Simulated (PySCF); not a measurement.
**Atomic calculation for Br⁺**

- system: Br⁺, configuration 1s2 2s2 2p6 3s2 3p6 3d10 4s1 4p4 5s1, multiplicity 5.
- method: unrestricted PBE, ANO-RCC-VTZP, spin-free X2C-1e, Gaussian nucleus (PySCF)

## Input
```python
from pyscf import gto, scf, dft, mp, cc
import basis_set_exchange as bse
mol = gto.M(atom="Br 0 0 0", charge=1, spin=4, symmetry="D2h",
            basis=gto.basis.parse(bse.get_basis("ANO-RCC-VTZP", elements=["Br"], fmt="nwchem")),
            nucmod="G")
mf = dft.UKS(mol, xc="PBE").sfx2c1e()
mf.irrep_nelec = {'Ag': (7, 5), 'B1g': (1, 1), 'B2g': (1, 1), 'B3g': (1, 1), 'B1u': (3, 2), 'B2u': (3, 3), 'B3u': (3, 2)}
mf.kernel()
```

The script is an equivalent of what the driver set up; the driver started from orbitals of its own, so the log can be shorter than this script's would be, and it computed the properties (radii, ⟨L²⟩, response) afterwards. It held the occupations shell by shell, which the script's counts by irreducible representation don't always enforce.

Hardware: 1 CPU thread, shared host.

## Output (extracts)
```
damping factor = 0
level_shift factor = 0
DIIS = <class 'pyscf.scf.diis.CDIIS'>
diis_start_cycle = 1
diis_space = 10
diis_damp = 0
SCF conv_tol = 1e-09
SCF conv_tol_grad = None
number electrons alpha = 19  beta = 15
XC functionals = PBE
    J. P. Perdew, K. Burke, and M. Ernzerhof.,  Phys. Rev. Lett. 77, 3865 (1996)
    J. P. Perdew, K. Burke, and M. Ernzerhof.,  Phys. Rev. Lett. 78, 1396 (1997)
    J. P. Perdew, K. Burke, and M. Ernzerhof.,  Phys. Rev. Lett. 77, 3865 (1996)
    J. P. Perdew, K. Burke, and M. Ernzerhof.,  Phys. Rev. Lett. 78, 1396 (1997)
cycle= 1 E= -2604.4855444483  delta_E= -0.013  |g|= 0.0891  |ddm|= 0.247
cycle= 2 E= -2604.48644845981  delta_E= -0.000904  |g|= 0.0489  |ddm|= 0.0578
cycle= 3 E= -2604.48684255582  delta_E= -0.000394  |g|= 0.00297  |ddm|= 0.0177
cycle= 4 E= -2604.48685164015  delta_E= -9.08e-06  |g|= 0.00056  |ddm|= 0.012
cycle= 5 E= -2604.48685323942  delta_E= -1.6e-06  |g|= 9.02e-05  |ddm|= 0.00734
cycle= 6 E= -2604.48685330066  delta_E= -6.12e-08  |g|= 1.74e-05  |ddm|= 0.00177
cycle= 7 E= -2604.48685330766  delta_E= -7e-09  |g|= 2.11e-05  |ddm|= 0.000602
cycle= 8 E= -2604.48685329145  delta_E= 1.62e-08  |g|= 2.86e-06  |ddm|= 0.00219
cycle= 9 E= -2604.4868532912  delta_E= 2.49e-10  |g|= 5.18e-08  |ddm|= 0.000309
converged SCF energy = -2604.4868532912  <S^2> = 6.0020545  2S+1 = 5.0008217
```

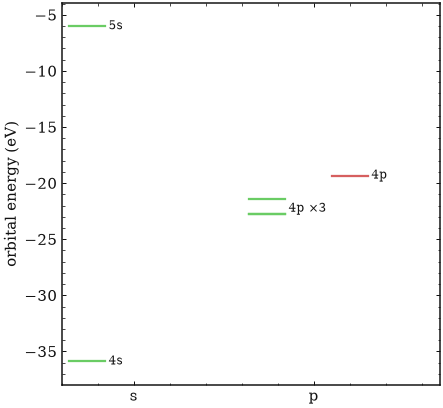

**Figure 1.** Orbital energies of the mean field, from the top down to −35.9 eV, by angular momentum, α spin at the left of each column and β at the right; ×n counts the orbitals under one label. Empty levels that the record names by l alone aren't drawn. The highest filled orbital is 5s α at −6.02 eV, the lowest empty one s β at −32.3 eV.

## Key numbers

| quantity | value |
| --- | --- |
| outcome | converged |
| total energy | −2604.4869 hartree |
| ⟨S²⟩ | 6.002 |
| ⟨L²⟩ | 2.28 |
| SCF iterations | 9 |
| CPU time | 8.4 s (integrals apart) |

## Remarks

The driver held the occupations shell by shell, and empty s levels lie below the filled 4p. This is not the ground configuration of the species. Limits: unstable response matrix: no polarizability.
